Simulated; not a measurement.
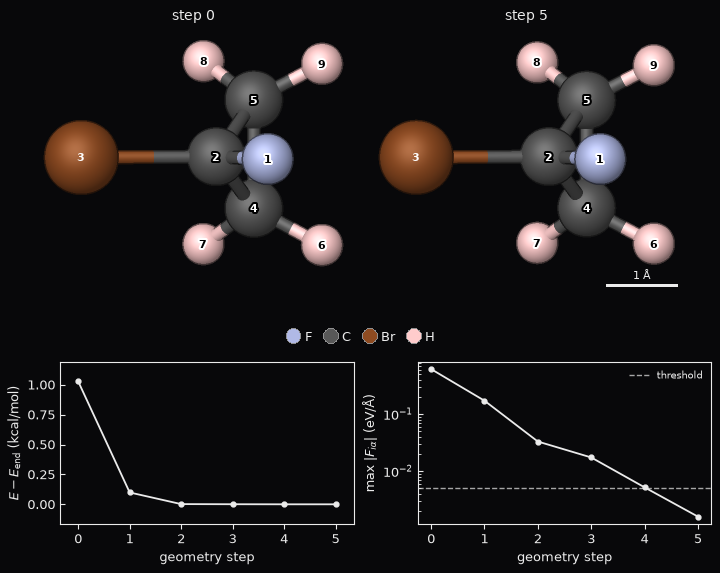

First and last geometry of a relaxation of C3H4BrF, with the history of the run. Style: ball-and-stick. Shown from a free direction.

The start comes from PBE-D4/def2-SVP.

Level of theory: RKS PBE0-D4/def2-TZVP.

Input
```yaml
crystal:
  periodic: [false, false, false]
  atoms:
    - {symbol: F, position_ang: [1.614577, -1.024950, 0.258972]}
    - {symbol: C, position_ang: [0.442882, -0.584061, -0.267383]}
    - {symbol: Br, position_ang: [-0.057592, -1.611653, -1.836013]}
    - {symbol: C, position_ang: [0.158024, 0.879434, -0.218142]}
    - {symbol: C, position_ang: [-0.611450, -0.104656, 0.672767]}
    - {symbol: H, position_ang: [0.930448, 1.505154, 0.256965]}
    - {symbol: H, position_ang: [-0.370121, 1.343501, -1.064376]}
    - {symbol: H, position_ang: [-1.665674, -0.312782, 0.437079]}
    - {symbol: H, position_ang: [-0.352594, -0.136288, 1.743131]}
basis:
  gaussian: {orbitals: def2-TZVP}
hamiltonian: {xc: pbe0, dispersion: d4}
relax: {f_tol: 0.005, max_steps: 150}
```

Command:
```bash
dft run in.yaml --threads 4 --pin off --events-out ev --progress --plain --max-ram 10444MiB
```

Did the run converge, and what did it change?

It converged. The largest move after the best rigid fit is that of Br3, 0.028 Å. Largest moves by element: Br 0.028 Å, H 0.027 Å, F 0.022 Å, C 0.014 Å. Among the contacts that change: C2–Br3 1.941 → 1.912 Å, C4–H6 1.102 → 1.083 Å, C2–C4 1.492 → 1.476 Å, C4–C5 1.534 → 1.522 Å. Over 5 geometry steps the energy falls by 1.03 kcal/mol. The largest force component goes from 0.62 to 0.0016 eV/Å.

| step | E − E(0), kcal/mol | largest force component, eV/Å |
| --- | --- | --- |
| 0 | 0.00 | 0.6167 |
| 1 | -0.93 | 0.1721 |
| 2 | -1.03 | 0.0331 |
| 3 | -1.03 | 0.0174 |
| 4 | -1.03 | 0.0052 |
| 5 | -1.03 | 0.0016 |

Cost: the PBE0-D4/def2-TZVP relaxation behind this (9 atoms in its input) needed 8.5 s (wall time) on 4 threads of AMD EPYC 9R45. The host was shared, so the time is rough. The program was a development build.
